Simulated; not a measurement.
**CH₉PSi₂: single-point calculation**

The run: single-point calculation of CH₉PSi₂, SMILES [SiH3]C[SiH2]P. Method and program: RKS wPBEh/def2-SVPD.

The geometry comes from this level: PBE0-D4/def2-TZVP.

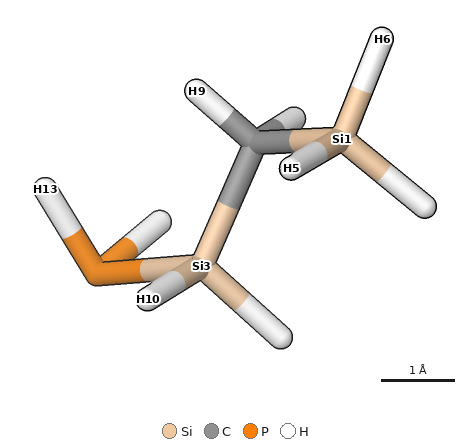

Fig. 1: The structure as given in the input (stick view, seen at a tilt; atoms are numbered from 1 in the order of the input). Bond lengths as drawn: C–H 1.10 Å, C–Si 1.87 Å, H–P 1.42 Å, H–Si 1.49 Å and P–Si 2.26 Å.

### Input file
```yaml
crystal:
  periodic: [false, false, false]
  atoms:
    - {symbol: Si, position_ang: [-1.462973, 1.402736, -0.751988]}
    - {symbol: C, position_ang: [-0.401704, 0.398512, 0.421470]}
    - {symbol: Si, position_ang: [0.783317, -0.773326, -0.432053]}
    - {symbol: P, position_ang: [2.083929, -2.002087, 0.941914]}
    - {symbol: H, position_ang: [-0.603041, 2.229418, -1.640210]}
    - {symbol: H, position_ang: [-2.376368, 2.308313, -0.003669]}
    - {symbol: H, position_ang: [-2.285458, 0.498950, -1.599638]}
    - {symbol: H, position_ang: [-1.053571, -0.180347, 1.084157]}
    - {symbol: H, position_ang: [0.173650, 1.082196, 1.054487]}
    - {symbol: H, position_ang: [1.698824, -0.004328, -1.318939]}
    - {symbol: H, position_ang: [0.020230, -1.733113, -1.276198]}
    - {symbol: H, position_ang: [1.001518, -2.373463, 1.785524]}
    - {symbol: H, position_ang: [2.442147, -0.888462, 1.749844]}
basis:
  gaussian: {orbitals: def2-SVPD, nuclear_model: gaussian}
hamiltonian: {xc: {name: wPBEh}}
accuracy: high
scf: {lower_state_search: full}
scf: {max_iter: 3}
output: {forces: true}
```

Machine: 4 threads of Arm Neoverse V2, 23 GiB of memory available, shared host.

Command:
```bash
dft run in.yaml --threads 4 --pin off --events-out ev --progress --plain --max-ram 10444MiB
```

### Log
```
Error: YAML parse error: error: line 22 column 1: duplicate mapping key: scf, set DuplicateKeyPolicy in Options if acceptable
  --> <input>:22:1
   |
20 | accuracy: high
21 | scf: {lower_state_search: full}
22 | scf: {max_iter: 3}
   | ^ duplicate mapping key: scf, set DuplicateKeyPolicy in Options if acceptable
23 | output: {forces: true}
   |
```

### What the run reported

| quantity | value |
| --- | --- |
| outcome | refused by the program |

### What went wrong

The input was spoiled on purpose: key. The program refused the input: “YAML parse error: error: line 22 column 1: duplicate mapping key: scf, set DuplicateKeyPolicy in Options if acceptable --> <input>:22:1 | 20 | accuracy: high 21 | scf: {lower_state_search: full} 22 | scf: {max_iter: 3} | ^ duplicate mapping key: scf, set DuplicateKeyPolicy in Options if acceptable 23 | output: {forces: true} |”

The run behind this (13 atoms in its input) lasted 0.05 s of wall time on 4 threads of Arm Neoverse V2. The machine was shared with other jobs. The program was a development build.
